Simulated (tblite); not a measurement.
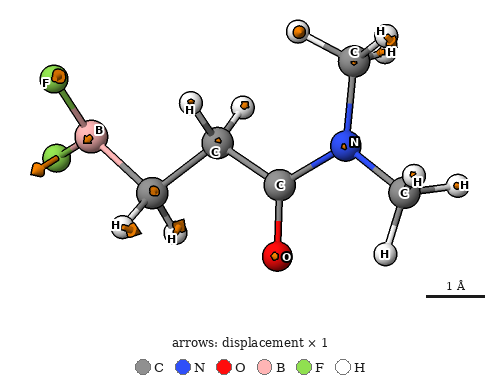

A relaxation of C5H10BF2NO. The starting structure is drawn; orange arrows show the displacements, at their true length. The two geometries are superimposed by the best rigid fit.

The picture is a ball-and-stick view, seen at a tilt.

All numbers below come from GFN2-xTB geometry optimisation, gas phase in tblite. 

**Atoms of which element are displaced furthest, and by how much?**

Fluorine: up to 0.77 Å, against 0.44 Å for hydrogen.

**What did the optimiser do to the structure, and how much energy did it gain?**

After 105 geometry steps the energy has fallen by 1.187 eV. An F atom moves most after the best rigid fit: 0.77 Å. By element the largest moves are F 0.77 Å, H 0.44 Å, C 0.23 Å, B 0.20 Å, O 0.15 Å, N 0.10 Å. Some distances before and after: B–F 1.436 → 1.321 Å, C–N 1.428 → 1.354 Å, C–C 1.467 → 1.524 Å, C–H 1.132 → 1.093 Å. Bond angles that change, for instance: C–C–B 106.7° → 114.9°, C–C–H 115.4° → 107.7°, N–C–H 105.1° → 111.6°. Groups turn about B–C by about 35°.

The GFN2-xTB geometry optimisation behind this (20 atoms in its input) needed 1.2 s of wall time on one thread of Arm Neoverse N1, with a peak memory of 0.18 GiB. The host was shared with other jobs, which can slow a run.
